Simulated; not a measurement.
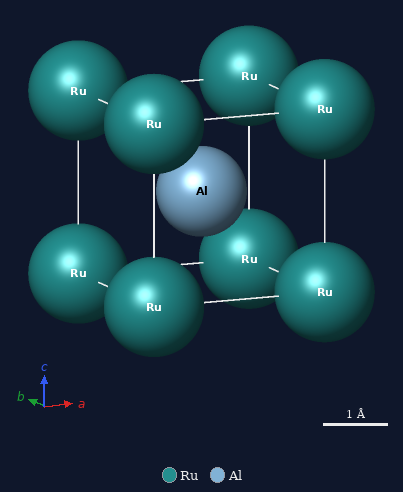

Fig. 1: The starting structure (spheres-only view of the cell of the calculation, seen slightly off an axis).

## Run report: AlRu, geometry relaxation (part 1 of 2)

AlRu (Pm-3m, 2 atoms in the cell), computed with DFT, PBE, PAW with the program's default frozen-core files, scalar-relativistic, no spin polarisation.

The structure was built on a prototype by a generator; it need not be a known phase. It belongs to a series of runs on one base structure; here: bulk cell relaxed.

Input
```yaml
crystal:
  lattice:
    - [2.9282441582, 0.0, 0.0]
    - [0.0, 2.9282441582, 0.0]
    - [0.0, 0.0, 2.9282441582]
  atoms:
    - { symbol: Ru, position: [0.0, 0.0, 0.0] }
    - { symbol: Al, position: [0.5, 0.5, 0.5] }
kpoints:
  mp_grid: { grid: [15, 15, 15] }
scf:
  occupations: { method: fermi_dirac, width: 0.1 }
hamiltonian:
  xc: pbe
  pseudopotentials: { kind: paw }
output:
  forces: true
  stress: true
  write_density: true
  write_potential: true
  elf: true
  volumetric_format: npy
relax:
  f_tol: 0.005
  max_steps: 40
  cell: {}
```

Launch command:
```bash
dft run input.yaml --threads 3 --pin off --max-ram 8192MiB --backend cpu --events-out ev --progress --plain --runs-dir out
```

Log
```
Engine: dft, aarch64-unknown-linux-gnu
Pseudopotentials: kind: paw
Pseudopotential: Ru, paw, valence charge 16, recommended cutoff 420 eV (normal), Ru.paw
Pseudopotential: Al, paw, valence charge 3, recommended cutoff 420 eV (normal), Al.paw
Functional definition: PBE
  parameter kappa = 0.804
  parameter beta = 0.06672455060314922
  exchange = pbe_x(kappa = kappa, mu = beta*pi^2/3)
  correlation = pbe_c(beta = beta)
Crystal: 2 atoms, lattice volume = 25.109 Å³
Basis set: ecut = 420 eV, 461 PW (Γ), exchange–correlation on 40×40×40 points (8 copies of the dense FFT grid, shifted against one another)
Bands: 14, of which v1, the nominal top of the filled ones, is band 10 counted from 1 (9 counted from 0)
Symmetry: 48 space group operations
Space group: Pm-3m (ITA 221), of the structure as read, at distance tolerance 2.9e-5 Å
k-points: 120 of 3375
Non-local potential: Ru, projectors of the file, l = 0: 3, l = 1: 2, l = 2: 2, l = 3: 1
Non-local potential: Al, projectors of the file, l = 0: 2, l = 1: 2, l = 2: 1
PAW form: soft (Blöchl's): semilocal exchange-correlation on the pseudo side does not see the compensation charge
PAW one-centre angular grid: Ru, 590 points (default); XC on 64 Gauss nodes
PAW one-centre angular grid: Al, 110 points (default); XC on 64 Gauss nodes
Initial density: superposition of atomic densities (neutral atoms: chi_scale 0, normalization atom), corrected by the library's trained network
Initial wavefunctions: pseudopotential atomic-orbital guess
Functional: x = pbe(κ = 0.804, μ = 0.2195149727645171), c = pbe(β = 0.06672455060314922)
SCF iter   1: F=—  HF=-6417.388967 eV  |F-HF|=—  |Δ(HF+E_count)|=         —  Δρ=3.75e-3  dr2=3.08e-3  ethr=1.77e-3  ⟨swp⟩=5.0  Hψ=9000  notcnv=0
preconditioner: auto → none  [metal: Δε(μ)=0.013 eV  Ē_g=9.423 eV  σ=0.100 eV  W_gap=0.03  n_scr=6 (ndim 8)  ℏωp=24.6 eV  f_vac=0.000  D(μ)=1.35/eV (n_scr^D=18)  sad-step TF]
SCF iter   2: F=—  HF=-6417.388005 eV  |F-HF|=—  |Δ(HF+E_count)|=   9.62e-4  Δρ=2.24e-3  dr2=1.32e-3  ethr=1.62e-5  ⟨swp⟩=2.1  Hψ=2904  notcnv=0
SCF iter   3: F=—  HF=-6417.387647 eV  |F-HF|=—  |Δ(HF+E_count)|=   3.58e-4  Δρ=2.95e-4  dr2=1.37e-5  ethr=6.92e-6  ⟨swp⟩=2.2  Hψ=2143  notcnv=0
SCF iter   4: F=—  HF=-6417.387662 eV  |F-HF|=—  |Δ(HF+E_count)|=   1.45e-5  Δρ=8.64e-5  dr2=1.29e-6  ethr=7.22e-8  ⟨swp⟩=2.0  Hψ=2818  notcnv=0
iter 5 did not close the SCF: its close was put off for the readings that it lacked (scf_convergence_deferred on its scf_iter line)
SCF iter   5: F=-6417.387661 eV  HF=-6417.387661 eV  |F-HF|=2.21e-8  |Δ(HF+E_count)|=   4.50e-7  Δρ=1.45e-5  dr2=2.27e-8  ethr=6.81e-9  ⟨swp⟩=2.4  Hψ=2604  notcnv=0
SCF iter   6: F=-6417.387661 eV  HF=-6417.387661 eV  |F-HF|=3.15e-10  |Δ(HF+E_count)|=   1.19e-8  Δρ=2.73e-6  dr2=5.55e-10  ethr=1.19e-10  ⟨swp⟩=5.0  Hψ=8455  notcnv=0
SCF 1 converged in 6 iterations: F = -6417.387661 eV  dr2 = 5.55e-10
  greatest PAW one-centre occupation: 0.999 electrons in one spin orbital (limit 2), on the Ru atom at site 0 (counted from 0), in its partial waves of l = 0
relax step   1: F+E_penalty+E_count = -6417.38766138 eV  Δ(F+E_penalty+E_count) = +0.000e0 eV  max|allowed force component| = 1.315e-30 eV/Å  Δτ_max = 0.0000 Å  P = +18.531 GPa  Ω = 25.109 Å³  (6 SCF iters, dr2 threshold 1.00e-7 eV, accepted)
Crystal: 2 atoms, lattice volume = 27.261 Å³
Basis set: ecut = 420 eV, 515 PW (Γ), exchange–correlation on 40×40×40 points (8 copies of the dense FFT grid, shifted against one another)
Initial density: handed on by an earlier stage of this run
Initial wavefunctions: those handed on with the density
iter 1 solved again at ethr=1.87e-4 eV; its pass at ethr=3.10e-3 eV (dr2=3.54e-2 eV) is discarded
SCF iter   1: F=—  HF=-6417.503451 eV  |F-HF|=—  |Δ(HF+E_count)|=         —  Δρ=9.61e-3  dr2=3.55e-2  ethr=1.87e-4  ⟨swp⟩=2.0  Hψ=10447  notcnv=0
preconditioner: auto → none  [metal: Δε(μ)=0.013 eV  Ē_g=8.764 eV  σ=0.100 eV  W_gap=0.03  n_scr=6 (ndim 8)  ℏωp=23.6 eV  f_vac=0.000  D(μ)=1.52/eV (n_scr^D=18)]
SCF iter   2: F=—  HF=-6417.495888 eV  |F-HF|=—  |Δ(HF+E_count)|=   7.56e-3  Δρ=3.36e-3  dr2=3.69e-3  ethr=1.87e-4  ⟨swp⟩=1.1  Hψ=1737  notcnv=0
SCF iter   3: F=—  HF=-6417.494881 eV  |F-HF|=—  |Δ(HF+E_count)|=   1.01e-3  Δρ=5.75e-4  dr2=9.00e-5  ethr=1.94e-5  ⟨swp⟩=2.0  Hψ=2180  notcnv=0
SCF iter   4: F=—  HF=-6417.494718 eV  |F-HF|=—  |Δ(HF+E_count)|=   1.63e-4  Δρ=7.56e-5  dr2=3.67e-7  ethr=4.74e-7  ⟨swp⟩=2.2  Hψ=2299  notcnv=0
iter 5 did not close the SCF: its close was put off for the readings that it lacked (scf_convergence_deferred on its scf_iter line)
SCF iter   5: F=-6417.494718 eV  HF=-6417.494718 eV  |F-HF|=8.90e-10  |Δ(HF+E_count)|=   5.08e-7  Δρ=7.08e-6  dr2=2.95e-9  ethr=1.93e-9  ⟨swp⟩=2.4  Hψ=2605  notcnv=0
SCF iter   6: F=-6417.494718 eV  HF=-6417.494718 eV  |F-HF|=1.28e-10  |Δ(HF+E_count)|=  2.09e-10  Δρ=1.66e-6  dr2=3.56e-10  ethr=1.55e-11  ⟨swp⟩=4.0  Hψ=8308  notcnv=0
SCF 2 converged in 6 iterations: F = -6417.494718 eV  dr2 = 3.56e-10
  greatest PAW one-centre occupation: 0.998 electrons in one spin orbital (limit 2), on the Ru atom at site 0 (counted from 0), in its partial waves of l = 0
relax step   2: F+E_penalty+E_count = -6417.49471823 eV  Δ(F+E_penalty+E_count) = -1.071e-1 eV  max|allowed force component| = 1.397e-31 eV/Å  Δτ_max = 0.0000 Å  P = -1.062 GPa  Ω = 27.261 Å³  energy of the carried Pulay correction = -9.893e-4 eV  (6 SCF iters, dr2 threshold 2.00e-7 eV, accepted)
Crystal: 2 atoms, lattice volume = 27.135 Å³
iter 1 solved again at ethr=6.60e-7 eV; its pass at ethr=3.10e-3 eV (dr2=1.25e-4 eV) is discarded
SCF iter   1: F=—  HF=-6417.495410 eV  |F-HF|=—  |Δ(HF+E_count)|=         —  Δρ=5.60e-4  dr2=1.20e-4  ethr=6.60e-7  ⟨swp⟩=2.0  Hψ=9116  notcnv=0
preconditioner: auto → none  [metal: Δε(μ)=0.013 eV  Ē_g=8.776 eV  σ=0.100 eV  W_gap=0.03  n_scr=6 (ndim 8)  ℏωp=23.6 eV  f_vac=0.000  D(μ)=1.51/eV (n_scr^D=18)]
SCF iter   2: F=—  HF=-6417.495248 eV  |F-HF|=—  |Δ(HF+E_count)|=   1.62e-4  Δρ=1.85e-4  dr2=1.10e-5  ethr=6.33e-7  ⟨swp⟩=1.5  Hψ=1914  notcnv=0
SCF iter   3: F=—  HF=-6417.495245 eV  |F-HF|=—  |Δ(HF+E_count)|=   2.97e-6  Δρ=3.57e-5  dr2=3.56e-7  ethr=5.77e-8  ⟨swp⟩=1.7  Hψ=2036  notcnv=0
iter 4 did not close the SCF: its close was put off for the readings that it lacked (scf_convergence_deferred on its scf_iter line)
SCF iter   4: F=-6417.495245 eV  HF=-6417.495245 eV  |F-HF|=1.32e-9  |Δ(HF+E_count)|=   6.64e-8  Δρ=4.05e-6  dr2=9.88e-10  ethr=1.87e-9  ⟨swp⟩=2.2  Hψ=2237  notcnv=0
iter 5 did not close the SCF: its close was put off for the readings that it lacked (scf_convergence_deferred on its scf_iter line)
SCF iter   5: F=-6417.495245 eV  HF=-6417.495245 eV  |F-HF|=1.18e-11  |Δ(HF+E_count)|=   1.55e-9  Δρ=3.94e-7  dr2=1.54e-11  ethr=5.20e-12  ⟨swp⟩=2.2  Hψ=2650  notcnv=0
SCF iter   6: F=-6417.495245 eV  HF=-6417.495245 eV  |F-HF|=0.00e0  |Δ(HF+E_count)|=  2.73e-12  Δρ=7.79e-8  dr2=5.25e-13  ethr=1.00e-12  ⟨swp⟩=4.0  Hψ=6653  notcnv=0
SCF 3 converged in 6 iterations: F = -6417.495245 eV  dr2 = 5.25e-13
relax step   3: F+E_penalty+E_count = -6417.49524460 eV  Δ(F+E_penalty+E_count) = -5.264e-4 eV  max|allowed force component| = 1.561e-31 eV/Å  Δτ_max = 0.0000 Å  P = -0.129 GPa  Ω = 27.135 Å³  energy of the carried Pulay correction = -9.336e-4 eV  (6 SCF iters, dr2 threshold 2.00e-7 eV, accepted)
Crystal: 2 atoms, lattice volume = 27.118 Å³
iter 1 solved again at ethr=1.42e-8 eV; its pass at ethr=3.10e-3 eV (dr2=2.70e-6 eV) is discarded
SCF iter   1: F=—  HF=-6417.495395 eV  |F-HF|=—  |Δ(HF+E_count)|=         —  Δρ=8.23e-5  dr2=2.64e-6  ethr=1.42e-8  ⟨swp⟩=2.0  Hψ=9045  notcnv=0
preconditioner: auto → none  [metal: Δε(μ)=0.013 eV  Ē_g=8.783 eV  σ=0.100 eV  W_gap=0.03  n_scr=6 (ndim 8)  ℏωp=23.6 eV  f_vac=0.000  D(μ)=1.51/eV (n_scr^D=18)]
SCF iter   2: F=—  HF=-6417.495259 eV  |F-HF|=—  |Δ(HF+E_count)|=   1.36e-4  Δρ=2.29e-5  dr2=1.48e-7  ethr=1.39e-8  ⟨swp⟩=2.3  Hψ=2321  notcnv=0
iter 3 did not close the SCF: its close was put off for the readings that it lacked (scf_convergence_deferred on its scf_iter line)
SCF iter   3: F=-6417.495259 eV  HF=-6417.495259 eV  |F-HF|=8.57e-9  |Δ(HF+E_count)|=   4.34e-8  Δρ=6.27e-6  dr2=1.12e-8  ethr=7.81e-10  ⟨swp⟩=1.2  Hψ=1766  notcnv=0
iter 4 did not close the SCF: its close was put off for the readings that it lacked (scf_convergence_deferred on its scf_iter line)
SCF iter   4: F=-6417.495259 eV  HF=-6417.495259 eV  |F-HF|=2.46e-11  |Δ(HF+E_count)|=   2.65e-9  Δρ=5.64e-7  dr2=2.46e-11  ethr=5.92e-11  ⟨swp⟩=2.3  Hψ=2173  notcnv=0
iter 5 did not close the SCF: its close was put off for the readings that it lacked (scf_convergence_deferred on its scf_iter line)
SCF iter   5: F=-6417.495259 eV  HF=-6417.495259 eV  |F-HF|=9.09e-13  |Δ(HF+E_count)|=  3.37e-11  Δρ=7.65e-8  dr2=7.13e-13  ethr=1.00e-12  ⟨swp⟩=1.2  Hψ=1766  notcnv=0
SCF iter   6: F=-6417.495259 eV  HF=-6417.495259 eV  |F-HF|=1.82e-12  |Δ(HF+E_count)|=    0.00e0  Δρ=7.11e-9  dr2=8.24e-15  ethr=1.00e-12  ⟨swp⟩=3.0  Hψ=6147  notcnv=0
SCF 4 converged in 6 iterations: F = -6417.495259 eV  dr2 = 8.24e-15
relax step   4: F+E_penalty+E_count = -6417.49525927 eV  Δ(F+E_penalty+E_count) = -1.468e-5 eV  max|allowed force component| = 6.574e-32 eV/Å  Δτ_max = 0.0000 Å  P = +0.001 GPa  Ω = 27.118 Å³  energy of the carried Pulay correction = -9.259e-4 eV  (6 SCF iters, accepted)
Basis set: ecut = 420 eV, 515 PW (Γ), exchange–correlation on 48×48×48 points (8 copies of the dense FFT grid, shifted against one another)
Initial wavefunctions: pseudopotential atomic-orbital guess (no wavefunctions were taken with the density)
iter 1 solved again at ethr=7.72e-9 eV; its pass at ethr=3.10e-3 eV (dr2=1.47e-6 eV) is discarded
SCF iter   1: F=—  HF=-6417.496323 eV  |F-HF|=—  |Δ(HF+E_count)|=         —  Δρ=2.35e-4  dr2=9.63e-7  ethr=7.72e-9  ⟨swp⟩=3.0  Hψ=13325  notcnv=0
preconditioner: auto → none  [metal: Δε(μ)=0.012 eV  Ē_g=8.783 eV  σ=0.100 eV  W_gap=0.03  n_scr=6 (ndim 8)  ℏωp=23.6 eV  f_vac=0.000  D(μ)=1.51/eV (n_scr^D=18)]
SCF iter   2: F=—  HF=-6417.496317 eV  |F-HF|=—  |Δ(HF+E_count)|=   6.12e-6  Δρ=1.16e-4  dr2=1.93e-7  ethr=5.07e-9  ⟨swp⟩=2.0  Hψ=2801  notcnv=0
SCF iter   3: F=—  HF=-6417.496322 eV  |F-HF|=—  |Δ(HF+E_count)|=   4.88e-6  Δρ=1.17e-5  dr2=4.55e-9  ethr=1.02e-9  ⟨swp⟩=2.0  Hψ=2794  notcnv=0
SCF iter   4: F=—  HF=-6417.496322 eV  |F-HF|=—  |Δ(HF+E_count)|=   4.89e-8  Δρ=1.31e-6  dr2=9.07e-11  ethr=2.39e-11  ⟨swp⟩=3.0  Hψ=2919  notcnv=0
iter 5 did not close the SCF: its close was put off for the readings that it lacked (scf_convergence_deferred on its scf_iter line)
SCF iter   5: F=-6417.496322 eV  HF=-6417.496322 eV  |F-HF|=1.82e-12  |Δ(HF+E_count)|=  3.84e-10  Δρ=5.31e-8  dr2=2.68e-13  ethr=1.00e-12  ⟨swp⟩=1.0  Hψ=1680  notcnv=0
SCF iter   6: F=-6417.496322 eV  HF=-6417.496322 eV  |F-HF|=0.00e0  |Δ(HF+E_count)|=  9.09e-13  Δρ=9.97e-9  dr2=1.54e-14  ethr=1.00e-12  ⟨swp⟩=3.0  Hψ=6188  notcnv=0
SCF 5 converged in 6 iterations: F = -6417.496322 eV  dr2 = 1.54e-14
relax step   5: F+E_penalty+E_count = -6417.49632175 eV  Δ(F+E_penalty+E_count) = -1.062e-3 eV  max|allowed force component| = 6.574e-32 eV/Å  Δτ_max = 0.0000 Å  P = +0.034 GPa  Ω = 27.118 Å³  stress off target by 3.37e-2 GPa  SCF on the basis re-selected at this cell (its energy is not comparable with the rows above)  (6 SCF iters)
```

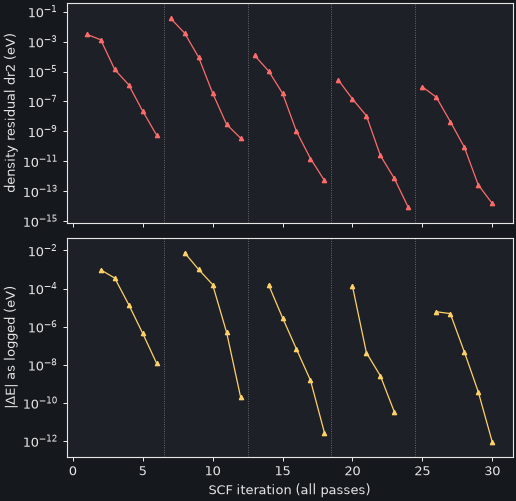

Fig. 2: Convergence of the self-consistent field: density residual dr2 and size of the energy change against the SCF iteration. The dotted lines part the SCF passes of the relaxation: geometry steps, rejected trials and re-solves on a re-selected basis. The 5 passes take 6 iterations each, 30 in all.

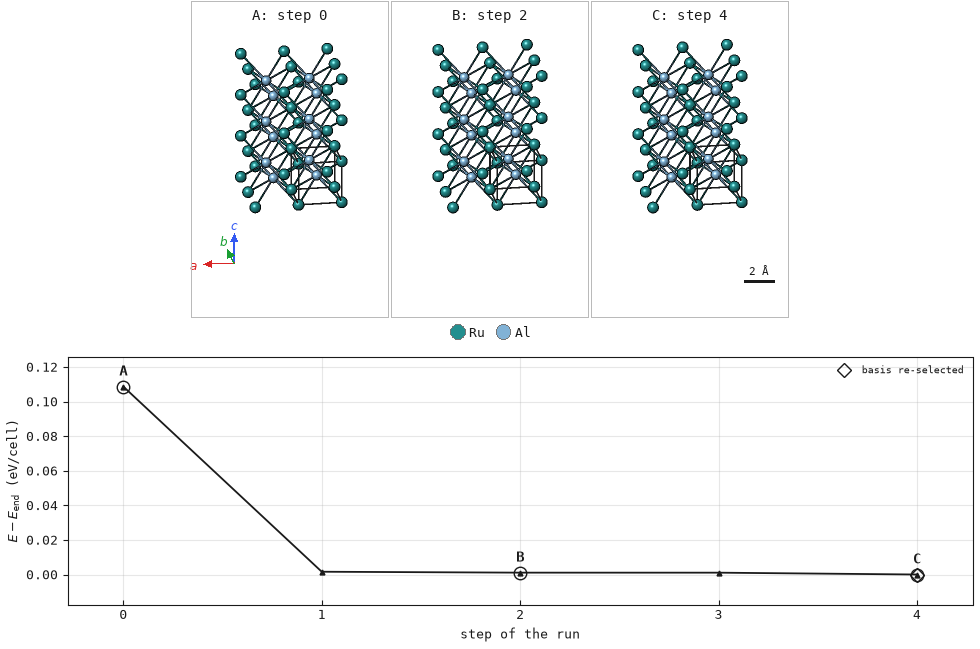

Fig. 3: Frames of the relaxation (ball-and-stick view of the cell of the calculation, repeated 2 × 2 × 3, seen at an oblique angle) above the curves, on which the letters mark them (the first geometry is step 0 here and step 1 in the log).

The run behind this (2 atoms in its input) needed 4.6 s (wall time) on 3 threads of Arm Neoverse V1, with a peak memory of 0.35 GiB. The host was shared with other jobs. The program was a development build.
